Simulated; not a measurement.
# A thicker film of AlN (110) from five thinner ones

In a field along its normal an insulating film takes a dipole p. Written as a length, p/(ε₀AE), it should grow by 1 − 1/ε for each ångström added.

How it was computed: unnamed code, plane waves with PAW datasets (the program's set soft_2), PBEsol; zincblende films relaxed at a bulk in-plane lattice constant near the measured one, then held in weak fields of both signs with a dipole correction (A is the cell's area, E the outer field).

```
     run  distance between the outer atoms (Å)  p/(ε₀AE) (Å)
 5 units                                 6.169         7.099
 6 units                                 7.715         8.312
 8 units                                10.810        10.741
 9 units                                12.357        11.955
12 units                                16.999        15.598
16 units                                23.189             ?
```

Q: Estimate the withheld value from the rows shown.

A least-squares line through the 5 rows shown has slope 0.7848 and intercept 2.2573; no row lies more than 0.001 Å off it. That slope means ε = 1/(1 − 0.7848) = 4.65. At 23.189 it gives 0.7848 × 23.189 + 2.2573 = 20.456 Å, beyond the rows fitted. Rounding and scatter of the rows alone allow about ±0.002 Å there.

The run itself gives 20.455 Å: a miss of −0.001 Å, or 0.0 % of the value. The length is met to within 1 %, though ε is more sensitive than the length: the two thickest films give ε = 4.64.

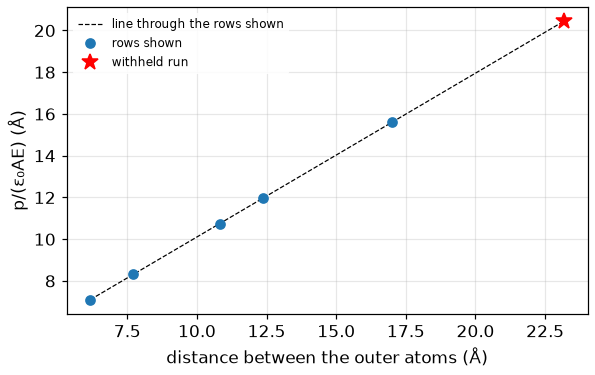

The fit and the withheld run.

Caveats: This is the electronic response alone. A unit is one step of the cut along the normal (a plane, a pair of planes or a cell), and the layers relax along it, away from their bulk spacing where the functional's lattice constant differs from the one held.

Wall times in the study that this comes from, which may hold more runs than are used here (PBEsol, AlN, k-mesh 8×6×1, cutoff 420 eV), all on 4 threads of Arm Neoverse V1, shared host:

| run | atoms | runs | wall time |
| --- | --- | --- | --- |
| relaxation of atoms | 10 | 3 | 18 to 25 s each |
| SCF | 10 | 3 | 6.8 to 8 s each |
| relaxation of atoms | 12 | 1 | 36 s |
| SCF | 12 | 3 | 9.4 to 11 s each |
| relaxation of atoms | 16 | 3 | 38 to 62 s each |
| SCF | 16 | 3 | 15 to 18 s each |
| relaxation of atoms | 18 | 1 | 79 s |
| SCF | 18 | 3 | 19 to 23 s each |
| relaxation of atoms | 24 | 3 | 79 s to 2.1 min each |
| SCF | 24 | 3 | 35 to 39 s each |
| relaxation of atoms | 32 | 1 | 3.9 min |
| SCF and DOS | 32 | 1 | 68 s |
| SCF | 32 | 2 | 73 to 75 s each |

[Logs are printed without paths, hosts, clocks, repeated set-up lines and the standing remarks that a program may print on its own settings, such as how far it seeks lower states.]
